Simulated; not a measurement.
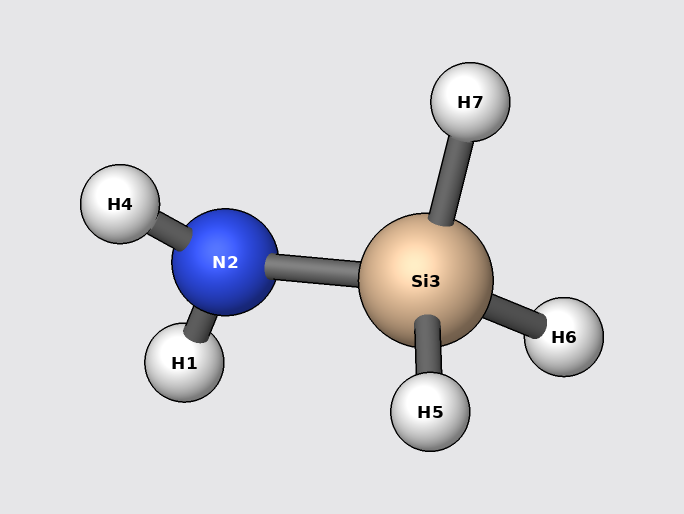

The questions are on Mulliken charges. The computed structure is the end point of a PBE0-D4/def2-TZVP optimisation. Method: RKS PBE0-D4/def2-TZVP.

Give the Mulliken charges atom by atom.

```tsv
atom	value (e)
H1	0.24
N2	−0.63
Si3	0.28
H4	0.24
H5	−0.05
H6	−0.03
H7	−0.03
```

Mulliken values depend strongly on the basis set and can even reverse the polarity of a bond.

Cost: the PBE0-D4/def2-TZVP vibrational analysis behind this (7 atoms in its input) took 12 s of wall time on 4 threads of AMD EPYC 7R13. The host was shared with other jobs. The program was a development build.
